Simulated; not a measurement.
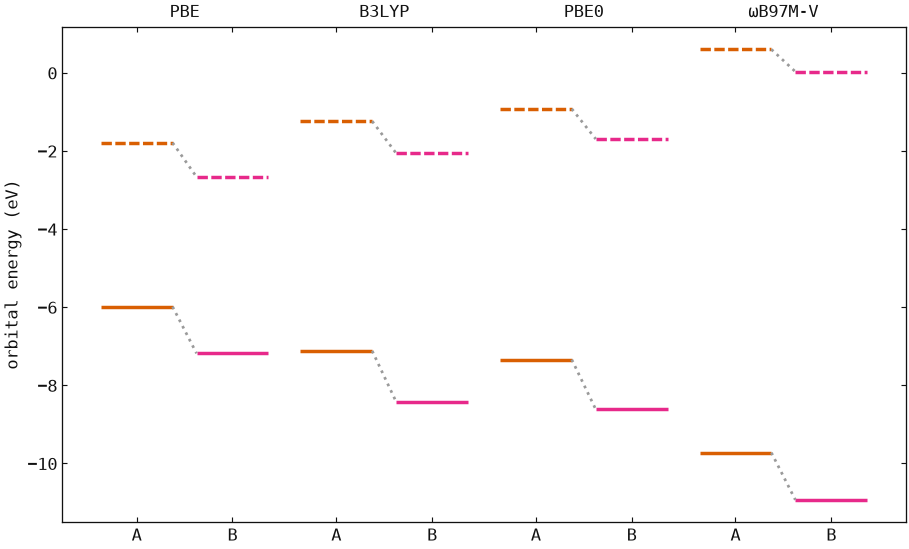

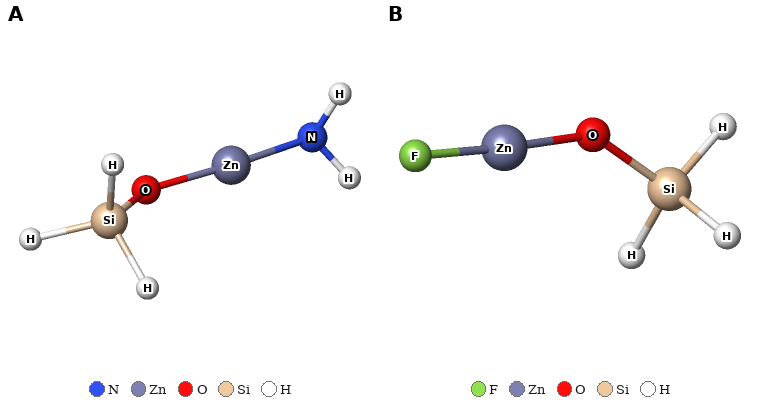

One change: A, ZnSiNH₅O (SMILES [NH2][Zn][O][SiH3]), becomes B, ZnSiH₃OF (SMILES [F][Zn][O][SiH3]). NH₂ on Zn is replaced by F. HOMO (solid) and LUMO (dashed) computed in def2-TZVPP at PBE0-D4/def2-TZVP geometries, both minima by their frequencies, gas phase. Empty levels above zero depend strongly on the basis.

What does the change do to HOMO and LUMO?

Answer. PBE: the HOMO falls by 1.19 eV, the LUMO falls by 0.88 eV, and the separation goes from 4.20 to 4.52 eV. B3LYP: the HOMO falls by 1.30 eV, the LUMO falls by 0.82 eV, and the separation goes from 5.88 to 6.36 eV. PBE0: the HOMO falls by 1.27 eV, the LUMO falls by 0.77 eV, and the separation goes from 6.42 to 6.92 eV. ωB97M-V: the HOMO falls by 1.21 eV, the LUMO falls by 0.57 eV, and the separation goes from 10.32 to 10.96 eV.

Do the functionals agree on the effect?

Answer. They agree on the direction for both levels; the HOMO shift lies between −1.30 and −1.19 eV and the LUMO shift between −0.88 and −0.57 eV, while the separations themselves differ by up to 6.4 eV between functionals.

Note: one conformer of each flexible molecule.
